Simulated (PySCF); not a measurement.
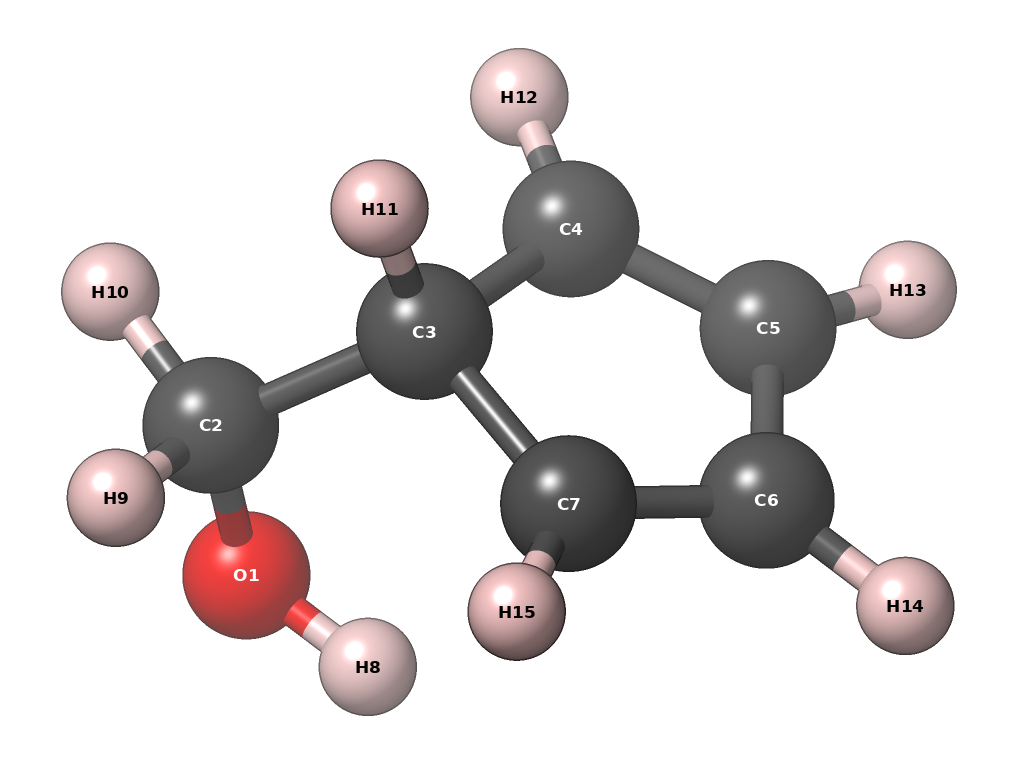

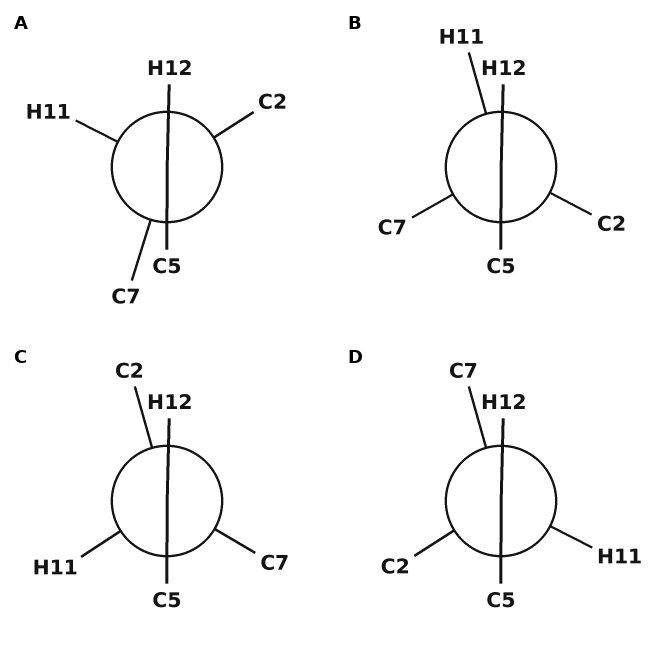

Distant atoms are faded towards the background colour. Bonds that would overlap in a projection are set slightly apart. Computed geometry: PBE0-D3(BJ)/def2-SVP optimisation. No frequency run is at hand to confirm it as a minimum.

Which Newman projection shows the view along C4–C3, with C4 in front?

A. The torsion angle C5–C4–C3–C2 is −122°, anticlinal.

Time and hardware: the PBE0-D3(BJ)/def2-SVP geometry optimisation behind this (15 atoms in its input) took 36 s of wall time on one thread (processor not recorded).
